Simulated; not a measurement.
## Geometry relaxation, with input and output: AlGeH₄O₂F₃ (part 2 of 2)

AlGeH₄O₂F₃; RHF/def2-SVP. The input holds or restrains some coordinates. It belongs to a series of runs on one base structure; here: pulled along the bonds that form and break, towards end A.

Geometry of the input (Å):
```
Ge 0.0000  0.0000  0.0000
F  0.0000  0.0000  2.0300
F  1.5842  0.0000  -0.5594
F  -0.7913  1.3709  -0.5594
O  -0.8337  -1.4443  -0.5894
H  -1.2883  -1.9100  0.1830
O  1.0804  -1.6406  0.6527
Al 0.4764  -3.3147  0.6824
H  1.0732  -4.3766  -0.2922
H  -0.6497  -3.7201  1.6830
H  0.6544  -0.9938  1.7453
```

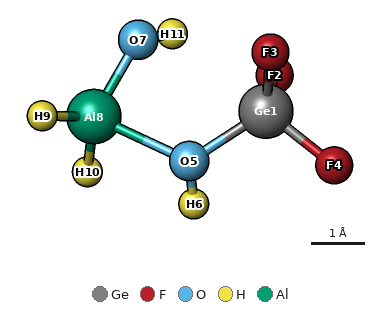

Figure 1. The geometry at step 9 of the log (ball-and-stick view, seen at a tilt; atoms are numbered from 1 in the order of the input).

## Trajectory as extended XYZ, continued
```
11
Properties=species:S:1:pos:R:3:forces:R:3 step=4 energy=-75296.73707
Ge   -0.1310    0.1790    0.0391    2.4796  -4.3830  -0.1365
F    -0.1975    0.2907    1.7557   -0.0700   0.0525  -1.0551
F     1.4901    0.0809   -0.5503   -1.6463   1.1371   0.3347
F    -0.8593    1.4865   -0.5990   -1.0649   1.7973  -0.7630
O    -0.8583   -1.3799   -0.5295    0.1148   1.3886   1.1071
H    -1.3096   -1.8668    0.1556   -0.5277   0.5693  -0.2869
O     1.3276   -1.9555    1.0050    0.0177   0.7493   0.9922
Al    0.4889   -3.3717    0.6732    0.2711  -0.8353   0.0016
H     1.0792   -4.3906   -0.3128    0.0820  -0.2916  -0.4411
H    -0.6685   -3.7145    1.6799   -0.4026   0.1171  -0.1428
H     0.9440   -1.3874    1.6592    0.7462  -0.3012   0.3898
11
Properties=species:S:1:pos:R:3:forces:R:3 step=5 energy=-75297.35285
Ge   -0.1383    0.1670   -0.0221    0.4110  -1.6783  -0.6541
F    -0.2007    0.2844    1.6557   -0.0564   0.1231   0.3842
F     1.4452    0.1708   -0.5791   -0.1660   0.4872  -0.1575
F    -0.9085    1.5155   -0.6354   -0.2923   0.3043  -0.1892
O    -0.8782   -1.3554   -0.5063    0.1206   0.4761   0.6047
H    -1.4066   -1.7860    0.1608   -0.2950   0.4100  -0.2575
O     1.4365   -2.0370    1.1403   -0.6591   0.6232   0.7752
Al    0.5412   -3.4214    0.6993    0.1811  -0.0726   0.2129
H     1.0825   -4.4148   -0.3628    0.0499  -0.0930  -0.1997
H    -0.7142   -3.7015    1.6324   -0.1143   0.0617  -0.2578
H     1.0468   -1.4509    1.7931    0.8204  -0.6416  -0.2610
11
Properties=species:S:1:pos:R:3:forces:R:3 step=6 energy=-75297.58481
Ge   -0.1182    0.1201   -0.0578    0.3580  -0.6912  -0.2683
F    -0.1034    0.2353    1.6277   -0.0835   0.2412   0.1780
F     1.4325    0.2146   -0.7024   -0.3026   0.1276  -0.0341
F    -0.9582    1.4630   -0.6235   -0.0991   0.0552  -0.0182
O    -0.9058   -1.3686   -0.4953   -0.2879  -0.1492   0.8488
H    -1.5594   -1.6921    0.1386    0.4012   0.4255  -0.7121
O     1.4624   -2.0383    1.2434   -0.6210   0.6407   0.8962
Al    0.5876   -3.4126    0.7287   -0.3045   0.0320  -0.0136
H     1.1282   -4.3780   -0.3754    0.1001   0.0222  -0.0169
H    -0.7710   -3.6674    1.5245    0.1007  -0.0306  -0.1272
H     1.1109   -1.5051    1.9675    0.7387  -0.6733  -0.7326
11
Properties=species:S:1:pos:R:3:forces:R:3 step=7 energy=-75297.67138
Ge   -0.0859    0.0719   -0.0564    0.3610   0.2932  -0.1842
F    -0.0199    0.2341    1.6272   -0.1310   0.2733  -0.0252
F     1.4254    0.2750   -0.7701   -0.3611  -0.0981   0.0883
F    -1.0362    1.3542   -0.6276    0.1239  -0.2865   0.1743
O    -0.8259   -1.4456   -0.4372   -0.6115  -0.5355   0.8836
H    -1.5703   -1.6891    0.1388    0.6879   0.3267  -0.8471
O     1.4823   -2.0544    1.3150   -0.8028   0.8072   1.0310
Al    0.5345   -3.3481    0.7003   -0.2704   0.1195  -0.0376
H     1.1101   -4.3109   -0.3959    0.0505   0.0767   0.0142
H    -0.8603   -3.6071    1.4326    0.1519  -0.0439  -0.0509
H     1.1519   -1.5091    2.0493    0.8014  -0.9325  -1.0462
11
Properties=species:S:1:pos:R:3:forces:R:3 step=8 energy=-75297.77739
Ge   -0.0464    0.0115   -0.0423    0.4130   0.9115  -0.3052
F     0.0695    0.2377    1.6256   -0.2198   0.3324  -0.0081
F     1.4129    0.3079   -0.8247   -0.3337  -0.2340   0.1399
F    -1.1196    1.1977   -0.6271    0.2891  -0.5589   0.3018
O    -0.7023   -1.5679   -0.3497   -1.0649  -0.4134   0.8740
H    -1.5574   -1.7172    0.1076    1.0997   0.0991  -0.9206
O     1.5023   -2.0741    1.4010   -0.9642   0.7189   0.6373
Al    0.4397   -3.2240    0.6452    0.0283   0.2146   0.1127
H     1.0559   -4.1761   -0.4421   -0.0071   0.0805  -0.0195
H    -0.9532   -3.5194    1.3552    0.0682  -0.1618   0.1195
H     1.2041   -1.5053    2.1272    0.6915  -0.9889  -0.9318
11
Properties=species:S:1:pos:R:3:forces:R:3 step=9 energy=-75297.79303
Ge   -0.0068    0.0407   -0.0177    0.2371  -0.1937   0.1603
F     0.0996    0.2913    1.6496   -0.1512   0.2687  -0.1385
F     1.4141    0.4031   -0.8086    0.2105  -0.0715  -0.0824
F    -1.1629    1.1157   -0.6116   -0.0651  -0.1711   0.1188
O    -0.5748   -1.5961   -0.3063   -2.8634  -0.0987   0.8613
H    -1.5402   -1.7023   -0.0353    2.3654   0.1763  -0.9939
O     1.4724   -2.1070    1.3665   -0.5113   1.5585   1.2921
Al    0.3725   -3.2334    0.6725    0.0048  -0.0498  -0.1735
H     0.9874   -4.1555   -0.4431   -0.0608  -0.0287  -0.0227
H    -0.9665   -3.6182    1.4549    0.0818   0.0186  -0.0279
H     1.2107   -1.4675    2.0552    0.7521  -1.4085  -0.9936
11
Properties=species:S:1:pos:R:3:forces:R:3 step=10 energy=-75297.95866
Ge   -0.0026    0.0163    0.0021    0.1564   0.0259   0.2869
F     0.1878    0.3202    1.6481   -0.1565   0.2648  -0.0633
F     1.3946    0.3411   -0.8500    0.0580  -0.1051  -0.0838
F    -1.1995    1.0683   -0.5513    0.0068  -0.1639   0.0279
O    -0.6136   -1.6121   -0.2394   -0.2740   0.2384  -0.1533
H    -1.5650   -1.7175   -0.2332    0.1967   0.0026  -0.1378
O     1.4773   -2.1051    1.4288   -0.5367   1.3391   0.6463
Al    0.3596   -3.1722    0.6542   -0.0692  -0.3661   0.4097
H     0.9764   -4.0972   -0.4557   -0.0161   0.0351  -0.1197
H    -0.9580   -3.6043    1.4529    0.0868  -0.0628  -0.0338
H     1.2485   -1.4667    2.1196    0.5478  -1.2081  -0.7792
11
Properties=species:S:1:pos:R:3:forces:R:3 step=11 energy=-75298.01102
Ge    0.0014    0.0394    0.0096    0.2954  -0.3154   0.1500
F     0.2244    0.3153    1.6543   -0.1752   0.3729  -0.0363
F     1.3838    0.3625   -0.8744   -0.0472  -0.0113   0.0281
F    -1.2314    1.0569   -0.5184   -0.0392   0.0865  -0.0024
O    -0.6145   -1.5757   -0.2719   -0.0271  -0.2481   0.1927
H    -1.5503   -1.6683   -0.4262    0.0336   0.0489  -0.1214
O     1.4678   -2.0934    1.4321   -0.5957   1.1648   0.6540
Al    0.3415   -3.1959    0.7119    0.1216  -0.0740   0.1113
H     0.9123   -4.0838   -0.4538    0.0065   0.0275  -0.0882
H    -0.9009   -3.7080    1.5601   -0.0456   0.1029  -0.0243
H     1.2713   -1.4783    2.1528    0.4730  -1.1547  -0.8635
11
Properties=species:S:1:pos:R:3:forces:R:3 step=12 energy=-75298.02579
Ge   -0.0183    0.0322    0.0300    0.1566  -0.4670   0.2326
F     0.2117    0.2960    1.6762   -0.1630   0.3328  -0.0300
F     1.3616    0.3761   -0.8459    0.0589   0.0656  -0.0600
F    -1.2565    1.0547   -0.4786   -0.0168   0.0389  -0.0416
O    -0.6053   -1.5919   -0.2621   -0.0740   0.0012   0.0637
H    -1.4864   -1.6929   -0.6138    0.1376   0.0146   0.0135
O     1.4944   -2.0922    1.4155   -0.4236   1.1692   0.7331
Al    0.3616   -3.2165    0.7607   -0.2507   0.0786  -0.1891
H     0.8240   -4.0845   -0.4723    0.0815  -0.0316   0.0704
H    -0.8972   -3.6375    1.6298    0.0438  -0.0540   0.0523
H     1.3159   -1.4726    2.1366    0.4497  -1.1482  -0.8448
11
Properties=species:S:1:pos:R:3:forces:R:3 step=13 energy=-75298.03097
Ge   -0.0176    0.0431    0.0350    0.3349  -0.3238   0.2904
F     0.2433    0.3166    1.6745   -0.2002   0.3228  -0.0617
F     1.3478    0.4026   -0.8633   -0.0370  -0.0140  -0.0165
F    -1.2609    1.0618   -0.4717   -0.0080  -0.0090  -0.0310
O    -0.6198   -1.5805   -0.2331   -0.1440  -0.0745  -0.0376
H    -1.4425   -1.6667   -0.7084    0.1023  -0.0281   0.0481
O     1.4700   -2.1015    1.4158   -0.5538   1.1612   0.6023
Al    0.3176   -3.2192    0.7542    0.1523   0.0945   0.1841
H     0.8154   -4.0906   -0.4633   -0.0288   0.0272  -0.0159
H    -0.8569   -3.7206    1.7011   -0.0279   0.0617  -0.1033
H     1.3093   -1.4741    2.1352    0.4101  -1.2180  -0.8590
11
Properties=species:S:1:pos:R:3:forces:R:3 step=14 energy=-75298.03618
Ge   -0.0176    0.0418    0.0415    0.2234  -0.3686   0.1356
F     0.2583    0.3051    1.6792   -0.2065   0.3495  -0.0442
F     1.3269    0.4125   -0.8822    0.0278   0.0008   0.0089
F    -1.2725    1.0497   -0.4600   -0.0002   0.0083   0.0240
O    -0.6104   -1.5842   -0.2339    0.0347  -0.0230   0.0577
H    -1.4295   -1.6813   -0.7086   -0.0108  -0.0176  -0.0110
O     1.4871   -2.1002    1.4080   -0.4882   1.2019   0.7946
Al    0.3324   -3.2113    0.7663   -0.0778  -0.0665  -0.1455
H     0.8174   -4.0912   -0.4499   -0.0003  -0.0070   0.0031
H    -0.8840   -3.6694    1.6725   -0.0141   0.0033   0.0234
H     1.2976   -1.5007    2.1430    0.5121  -1.0810  -0.8467
```

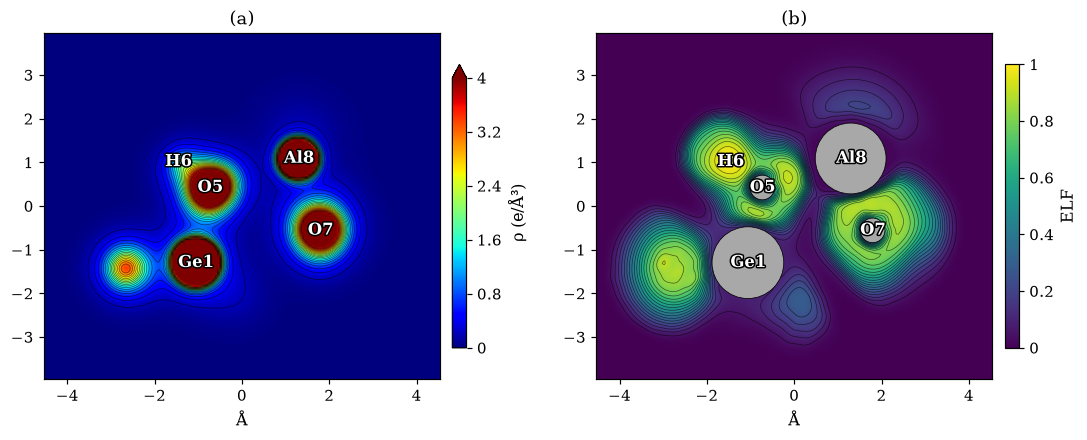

Figure 2. (a) total electron density; (b) ELF on the plane of atoms Ge1, O5 and Al8. Grey discs, where drawn, cover atomic cores. Atoms in the plane: Ge, O, H and Al. Al–O (1.73 Å): ρ is about 0.81 e/Å³ halfway; the ELF peaks at about 0.90 in the valence shell of O, 0.6 Å from its nucleus, and is about 0.45 at the midpoint.

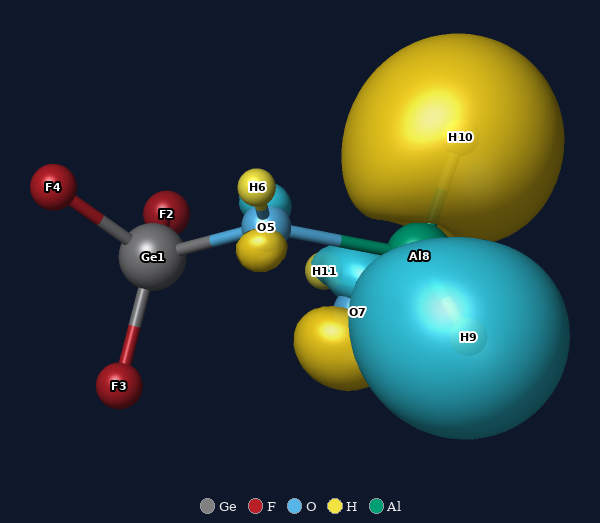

Figure 3. The HOMO at ±0.08 Å⁻³ᐟ² (yellow and cyan are the two phases), seen from the side. Its weight (Hirshfeld) is mainly on Al8 (35 %), H10 (30 %) and H9 (30 %). Its energy is −11.07 eV.

## Results in brief

| quantity | value |
| --- | --- |
| outcome | converged under the restraints of the input |
| total energy | −75298.0362 eV |
| mean-field energy | −75298.0362 eV |
| largest force (length of the vector) at the end, held atoms and coordinates included | 1.521 eV/Å |
| hardware | 4 threads of Arm Neoverse V1, 24 GiB of memory available, shared host |
| wall time | 29 s (CPU time 1.7 min) |
| peak memory | 0.39 GiB |
